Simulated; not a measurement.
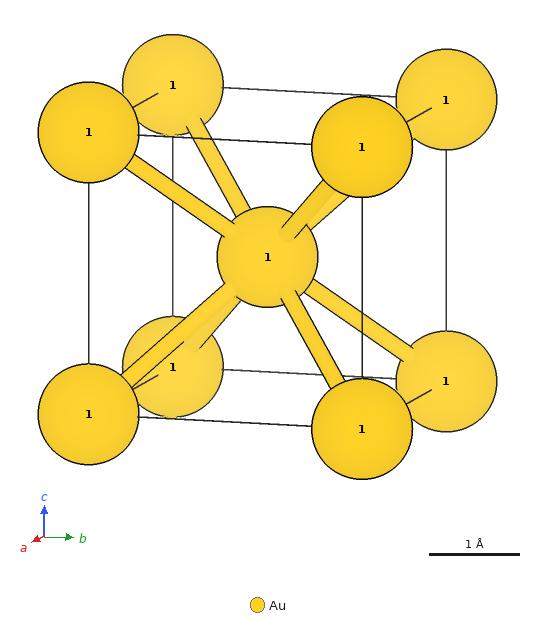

Fig. 1: The starting structure (ball-and-stick view of the cell 2 times as large as that of the calculation, set on its symmetry axes, seen slightly off an axis; atoms are numbered from 1 in the order of the input). An atom can appear more than once, as a periodic image.

Run report: Au, geometry relaxation

Au (1 atom in the cell), computed with DFT, LDA, PAW with the program's default frozen-core files, scalar-relativistic, no spin polarisation.

The structure was built on a prototype by a generator; it need not be a known phase. It belongs to a series of runs on one base structure; here: cell relaxed at zero pressure. Figures and captions count atoms from 1; the log counts them from 0 in places.

### The program's output
```
Engine: dft, aarch64-unknown-linux-gnu
Pseudopotentials: kind: paw
Pseudopotential: Au, paw, valence charge 19, recommended cutoff 420 eV (normal), Au.paw
Functional definition: SPW92
  exchange = slater_x
  correlation = pw_c
Crystal: 1 atoms, lattice volume = 16.557 Å³
Basis set: ecut = 420 eV, 321 PW (Γ)
Bands: 14, of which v1, the nominal top of the filled ones, is band 10 counted from 1 (9 counted from 0)
Symmetry: 48 space group operations
Space group: Im-3m (ITA 229), of the structure as read, at distance tolerance 2.5e-5 Å
k-points: 165 of 4913
Non-local potential: Au, projectors of the file, l = 0: 3, l = 1: 2, l = 2: 2, l = 3: 1
PAW form: soft (Blöchl's): semilocal exchange-correlation on the pseudo side does not see the compensation charge
PAW frozen core: Au, regenerated for the run's functional, and the local potential with it (the file was generated under x = pbe(κ = 0.804, μ = 0.2195149727645171), c = pbe(β = 0.06672455060314922))
PAW one-centre angular grid: Au, 590 points (default); XC on 64 Gauss nodes
Initial density: superposition of atomic densities (neutral atoms: chi_scale 0, normalization atom), corrected by the library's trained network
Initial wavefunctions: pseudopotential atomic-orbital guess
Functional: x = slater, c = lda
SCF iter   1: F=—  HF=-12864.937997 eV  |F-HF|=—  |Δ(HF+E_count)|=         —  Δρ=8.13e-3  dr2=6.74e-3  ethr=1.77e-3  ⟨swp⟩=4.5  Hψ=11526  notcnv=0
preconditioner: auto → Kerker (q_TF=auto, 2.792 Å⁻¹)  [metal: Δε(μ)=0.033 eV  Ē_g=16.485 eV  σ=0.100 eV  W_gap=0.08  n_scr=12 (ndim 8)  ℏωp=30.3 eV  f_vac=0.000  D(μ)=0.35/eV (n_scr^D=0)]
SCF iter   2: F=—  HF=-12864.936402 eV  |F-HF|=—  |Δ(HF+E_count)|=   1.59e-3  Δρ=3.88e-3  dr2=1.27e-3  ethr=3.55e-5  ⟨swp⟩=1.0  Hψ=3630  notcnv=0
SCF iter   3: F=—  HF=-12864.935971 eV  |F-HF|=—  |Δ(HF+E_count)|=   4.31e-4  Δρ=5.85e-4  dr2=1.56e-5  ethr=6.69e-6  ⟨swp⟩=2.5  Hψ=3119  notcnv=0
SCF iter   4: F=—  HF=-12864.935968 eV  |F-HF|=—  |Δ(HF+E_count)|=   3.30e-6  Δρ=4.98e-5  dr2=1.38e-7  ethr=8.24e-8  ⟨swp⟩=2.1  Hψ=3156  notcnv=0
iter 5 did not close the SCF: its close was put off for the readings that it lacked (scf_convergence_deferred on its scf_iter line)
SCF iter   5: F=-12864.935968 eV  HF=-12864.935968 eV  |F-HF|=1.22e-10  |Δ(HF+E_count)|=   3.57e-9  Δρ=7.26e-6  dr2=4.73e-9  ethr=7.28e-10  ⟨swp⟩=2.3  Hψ=3549  notcnv=0
SCF iter   6: F=-12864.935968 eV  HF=-12864.935968 eV  |F-HF|=2.02e-10  |Δ(HF+E_count)|=  3.40e-10  Δρ=1.59e-6  dr2=3.27e-10  ethr=2.49e-11  ⟨swp⟩=2.0  Hψ=6040  notcnv=0
SCF 1 converged in 6 iterations: F = -12864.935968 eV  dr2 = 3.27e-10
  greatest PAW one-centre occupation: 1.003 electrons in one spin orbital (limit 2), on the Au atom at site 0 (counted from 0), in its partial waves of l = 0
relax step   1: F+E_penalty+E_count = -12864.93596789 eV  Δ(F+E_penalty+E_count) = +0.000e0 eV  max|allowed force component| = 0.000e0 eV/Å  Δτ_max = 0.0000 Å  P = +0.821 GPa  Ω = 16.557 Å³  (6 SCF iters, dr2 threshold 1.00e-7 eV, accepted)
Crystal: 1 atoms, lattice volume = 16.750 Å³
Initial density: handed on by an earlier stage of this run
Initial wavefunctions: those handed on with the density
iter 1 solved again at ethr=3.41e-7 eV; its pass at ethr=3.10e-3 eV (dr2=6.48e-5 eV) is discarded
SCF iter   1: F=—  HF=-12864.935604 eV  |F-HF|=—  |Δ(HF+E_count)|=         —  Δρ=8.53e-4  dr2=1.11e-4  ethr=3.41e-7  ⟨swp⟩=2.1  Hψ=15239  notcnv=0
eigensolver tolerance schedule calibrated: the retry pair's looser diagonalisation under-reported the residual by θ = 0.41 (0.10/decade); ethr = c·dr2/N_el runs at the constant in force after the calibration composes with the one it found (an armed cap, an earlier calibration), c = 9.1e-2
preconditioner: auto → Kerker (q_TF=auto, 2.786 Å⁻¹)  [metal: Δε(μ)=0.036 eV  Ē_g=16.408 eV  σ=0.100 eV  W_gap=0.09  n_scr=12 (ndim 8)  ℏωp=30.1 eV  f_vac=0.000  D(μ)=0.35/eV (n_scr^D=0)]
SCF iter   2: F=—  HF=-12864.935576 eV  |F-HF|=—  |Δ(HF+E_count)|=   2.79e-5  Δρ=4.59e-4  dr2=2.74e-5  ethr=3.41e-7  ⟨swp⟩=1.7  Hψ=2885  notcnv=0
SCF iter   3: F=—  HF=-12864.935567 eV  |F-HF|=—  |Δ(HF+E_count)|=   8.73e-6  Δρ=8.72e-5  dr2=7.02e-7  ethr=1.32e-7  ⟨swp⟩=2.1  Hψ=3146  notcnv=0
SCF iter   4: F=-12864.935567 eV  HF=-12864.935567 eV  |F-HF|=1.28e-9  |Δ(HF+E_count)|=   1.14e-8  Δρ=1.64e-5  dr2=2.01e-8  ethr=4.80e-10  ⟨swp⟩=4.0  Hψ=7649  notcnv=0
SCF 2 converged in 4 iterations: F = -12864.935567 eV  dr2 = 2.01e-8
relax step   2: F+E_penalty+E_count = -12864.93556711 eV  Δ(F+E_penalty+E_count) = +4.008e-4 eV  max|allowed force component| = 0.000e0 eV/Å  Δτ_max = 0.0000 Å  P = -1.369 GPa  Ω = 16.750 Å³  energy of the carried Pulay correction = -5.316e-5 eV  (4 SCF iters, dr2 threshold 1.00e-7 eV, rejected (line search))
Crystal: 1 atoms, lattice volume = 16.629 Å³
iter 1 solved again at ethr=1.54e-7 eV; its pass at ethr=3.10e-3 eV (dr2=2.92e-5 eV) is discarded
SCF iter   1: F=—  HF=-12864.936144 eV  |F-HF|=—  |Δ(HF+E_count)|=         —  Δρ=5.39e-4  dr2=4.37e-5  ethr=1.54e-7  ⟨swp⟩=2.0  Hψ=14863  notcnv=0
preconditioner: auto → Kerker (q_TF=auto, 2.790 Å⁻¹)  [metal: Δε(μ)=0.026 eV  Ē_g=16.486 eV  σ=0.100 eV  W_gap=0.07  n_scr=12 (ndim 8)  ℏωp=30.2 eV  f_vac=0.000  D(μ)=0.35/eV (n_scr^D=0)]
SCF iter   2: F=—  HF=-12864.936140 eV  |F-HF|=—  |Δ(HF+E_count)|=   4.45e-6  Δρ=2.87e-4  dr2=1.05e-5  ethr=1.54e-7  ⟨swp⟩=1.3  Hψ=2569  notcnv=0
SCF iter   3: F=—  HF=-12864.936135 eV  |F-HF|=—  |Δ(HF+E_count)|=   5.15e-6  Δρ=5.53e-5  dr2=2.80e-7  ethr=5.53e-8  ⟨swp⟩=2.0  Hψ=3093  notcnv=0
SCF iter   4: F=—  HF=-12864.936128 eV  |F-HF|=—  |Δ(HF+E_count)|=   7.03e-6  Δρ=1.06e-5  dr2=8.25e-9  ethr=1.47e-9  ⟨swp⟩=2.1  Hψ=2796  notcnv=0
SCF iter   5: F=—  HF=-12864.936128 eV  |F-HF|=—  |Δ(HF+E_count)|=  3.64e-12  Δρ=1.94e-6  dr2=6.00e-10  ethr=4.34e-11  ⟨swp⟩=2.5  Hψ=3274  notcnv=0
SCF iter   6: F=-12864.936128 eV  HF=-12864.936128 eV  |F-HF|=1.82e-12  |Δ(HF+E_count)|=  8.91e-11  Δρ=2.46e-7  dr2=4.62e-12  ethr=1.00e-12  ⟨swp⟩=4.1  Hψ=10089  notcnv=0
SCF 3 converged in 6 iterations: F = -12864.936128 eV  dr2 = 4.62e-12
relax step   3: F+E_penalty+E_count = -12864.93612782 eV  Δ(F+E_penalty+E_count) = -1.599e-4 eV  max|allowed force component| = 0.000e0 eV/Å  Δτ_max = 0.0000 Å  P = -0.014 GPa  Ω = 16.629 Å³  energy of the carried Pulay correction = -1.985e-5 eV  (6 SCF iters, accepted)
Initial wavefunctions: pseudopotential atomic-orbital guess (no wavefunctions were taken with the density)
iter 1 solved again at ethr=2.70e-9 eV; its pass at ethr=3.10e-3 eV (dr2=5.12e-7 eV) is discarded
SCF iter   1: F=—  HF=-12864.936150 eV  |F-HF|=—  |Δ(HF+E_count)|=         —  Δρ=9.99e-6  dr2=2.45e-9  ethr=2.70e-9  ⟨swp⟩=3.6  Hψ=18807  notcnv=0
preconditioner: auto → Kerker (q_TF=auto, 2.790 Å⁻¹)  [metal: Δε(μ)=0.025 eV  Ē_g=16.490 eV  σ=0.100 eV  W_gap=0.06  n_scr=12 (ndim 8)  ℏωp=30.2 eV  f_vac=0.000  D(μ)=0.35/eV (n_scr^D=0)]
SCF iter   2: F=—  HF=-12864.936150 eV  |F-HF|=—  |Δ(HF+E_count)|=   1.45e-8  Δρ=5.20e-6  dr2=5.93e-10  ethr=1.29e-11  ⟨swp⟩=2.2  Hψ=3762  notcnv=0
SCF iter   3: F=-12864.936150 eV  HF=-12864.936150 eV  |F-HF|=1.82e-12  |Δ(HF+E_count)|=  4.55e-11  Δρ=5.43e-7  dr2=6.50e-12  ethr=1.00e-12  ⟨swp⟩=3.9  Hψ=10505  notcnv=0
SCF 4 converged in 3 iterations: F = -12864.936150 eV  dr2 = 6.50e-12
relax step   4: F+E_penalty+E_count = -12864.93615010 eV  Δ(F+E_penalty+E_count) = -2.228e-5 eV  max|allowed force component| = 0.000e0 eV/Å  Δτ_max = 0.0000 Å  P = -0.016 GPa  Ω = 16.629 Å³  stress off target by 1.57e-2 GPa  SCF on the basis re-selected at this cell (its energy is not comparable with the rows above)  (3 SCF iters)
```

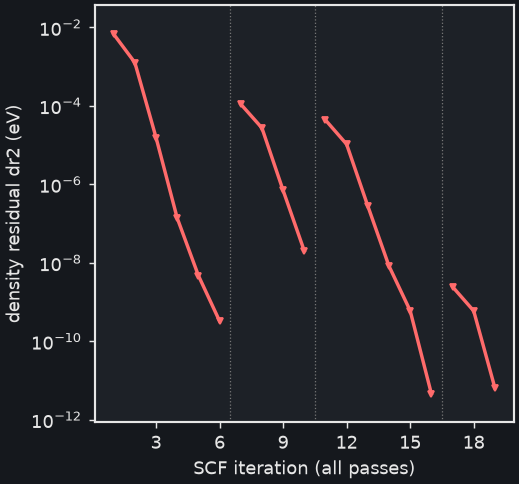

Fig. 2: Convergence of the self-consistent field: density residual dr2 against the SCF iteration. The dotted lines part the SCF passes of the relaxation: geometry steps, rejected trials and re-solves on a re-selected basis. The passes take 6, 4, 6 and 3 iterations.

```
basis re-selected at this cell: Δ(F+E_penalty+E_count) = -2.228e-5 eV, ΔP = -0.001 GPa vs the last step (what re-selecting the basis moved, of the pressure what is left beyond the Pulay correction that the steps carried, after the strain that the cell walked since its last selection, with what the two solves' SCF thresholds leave and, on support functions, any second-order correction that the steps lacked; it is no measure of the basis error at this ecutwfc). This SCF's stress stands 1.57e-2 GPa from its target on what of the cell is left free (relax.cell.stress_tol is 5.00e-2 GPa) and its largest allowed force component is 0.00e0 eV/Å (relax.f_tol is 5.00e-3 eV/Å): within both
SCF converged after 3 iterations
Free energy (F): -12864.936150 eV
Harris-Foulkes:  -12864.936150 eV  (|F-HF|=1.82e-12)
Internal energy: -12864.925000 eV  (E = F + TS)
E sigma→0 (E₀):  -12864.930575 eV
Entropy (-TS):   -0.011150 eV (-11.150 meV/atom)
Fermi energy:    20.855251 eV
--- Per-component energies (eV) ---
  E_band       = -203.701453
  E_kinetic    = 605.623971
  E_local      = -1672.967066  (includes V_loc(G=0)·N_el)
  E_nonlocal   = 81.206962
  E_hartree    = 712.447984
  E_xc         = -227.059801
  E_vxc        = -275.468925  (∫ρ·V_xc dr)
  E_paw        = -9423.383713  (= ΣΔE_a)
  E_vpaw       = -366.993639  (= ΣTr[D̂ρ^β])
  E_aug_tail   = 0.001294  (compensation charges beyond the density's cutoff)
  E_ewald      = -2941.317350
  E_core_change = 0.522718  (= ΣΔE_core)
  E_smearing   = -0.011150  (= −TS)
  E_closure    = -0.000000  (closes the sum)
  Σ components = -12864.936150   (vs F -12864.936150, Δ=0.00e0)
--- Forces (eV/Å), atoms counted from 1 ---
  atom   1  Au     0.00000000     0.00000000     0.00000000
  max |Σ_I F_I| component: 1.27e-30 eV/Å
--- Stress (GPa, compression-positive) ---
       -0.015664       0.000000       0.000000
        0.000000      -0.015664       0.000000
       -0.000000       0.000000      -0.015664
  P = ⅓ Tr σ = -0.0157 GPa (-0.157 kbar)
--- Relaxed structure (3 steps of the walk, 2 accepted, 1 SCFs on fresh bases) ---
  F+E_penalty+E_count = -12864.93615010 eV   max|allowed force component| = 0.000e0 eV/Å   (the final SCF, on the basis selected at the relaxed cell)
  cell:  # Å, volume = 16.6288 Å³
    - [-1.6079296412687365, 1.6079296412687365, 1.6079296412687365]
    - [1.6079296412687365, -1.6079296412687365, 1.6079296412687365]
    - [1.6079296412687365, 1.6079296412687365, -1.6079296412687365]
  atoms:
    - { symbol: Au, position: [0.0, 0.0, 0.0] }
```

### Trajectory as extended XYZ (Å, eV, eV/Å), 4 frames, from step=1 to step=4
```
1
Lattice="-1.6056 1.6056 1.6056 1.6056 -1.6056 1.6056 1.6056 1.6056 -1.6056" Properties=species:S:1:pos:R:3:forces:R:3 step=1 energy=-12864.93597 pressure_GPa=0.82
Au    0.0000    0.0000    0.0000    0.0000   0.0000   0.0000
1
Lattice="-1.6118 1.6118 1.6118 1.6118 -1.6118 1.6118 1.6118 1.6118 -1.6118" Properties=species:S:1:pos:R:3:forces:R:3 step=2 energy=-12864.93557 pressure_GPa=-1.37 accepted=F
Au    0.0000    0.0000    0.0000    0.0000   0.0000   0.0000
1
Lattice="-1.6079 1.6079 1.6079 1.6079 -1.6079 1.6079 1.6079 1.6079 -1.6079" Properties=species:S:1:pos:R:3:forces:R:3 step=3 energy=-12864.93613 pressure_GPa=-0.01
Au    0.0000    0.0000    0.0000    0.0000   0.0000   0.0000
1
Lattice="-1.6079 1.6079 1.6079 1.6079 -1.6079 1.6079 1.6079 1.6079 -1.6079" Properties=species:S:1:pos:R:3:forces:R:3 step=4 energy=-12864.93615 pressure_GPa=-0.02
Au    0.0000    0.0000    0.0000    0.0000   0.0000   0.0000
```

This output came from the following input.

### The input
```yaml
crystal:
  lattice:
    - [-1.6056118047, 1.6056118047, 1.6056118047]
    - [1.6056118047, -1.6056118047, 1.6056118047]
    - [1.6056118047, 1.6056118047, -1.6056118047]
  atoms:
    - { symbol: Au, position: [0.0, 0.0, 0.0] }
kpoints:
  mp_grid: { grid: [17, 17, 17] }
scf:
  occupations: { method: fermi_dirac, width: 0.1 }
hamiltonian:
  xc: lda
  pseudopotentials: { kind: paw }
output:
  forces: true
  stress: true
relax:
  f_tol: 0.005
  max_steps: 40
  cell: {}
```

Run as:
```bash
dft run input.yaml --threads 1 --pin off --max-ram 2048MiB --backend cpu --events-out ev --progress --plain --runs-dir out
```

### Summary

```json
{"quantity": "outcome", "value": "converged"}
{"quantity": "space group (tolerance 0.01 Å)", "value": "Im-3m (229)"}
{"quantity": "electrons treated", "value": "19"}
{"quantity": "free energy", "value": "−12864.9362 eV"}
{"quantity": "Fermi energy", "value": "20.855 eV"}
{"quantity": "pressure", "value": "−0.02 GPa"}
{"quantity": "final volume", "value": "16.63 Å³"}
{"quantity": "largest force (length of the vector) at the end", "value": "under 0.001 eV/Å"}
{"quantity": "final cell", "value": "a = 2.785 Å, b = 2.785 Å, c = 2.785 Å, α = 109.47°, β = 109.47°, γ = 109.47°"}
{"quantity": "hardware", "value": "1 thread of Arm Neoverse V1, 112 GiB of memory available, shared host"}
{"quantity": "wall time", "value": "7.3 s"}
{"quantity": "peak memory", "value": "0.3 GiB"}
```

### Notes

Spin–orbit coupling is left out, which matters for Au.
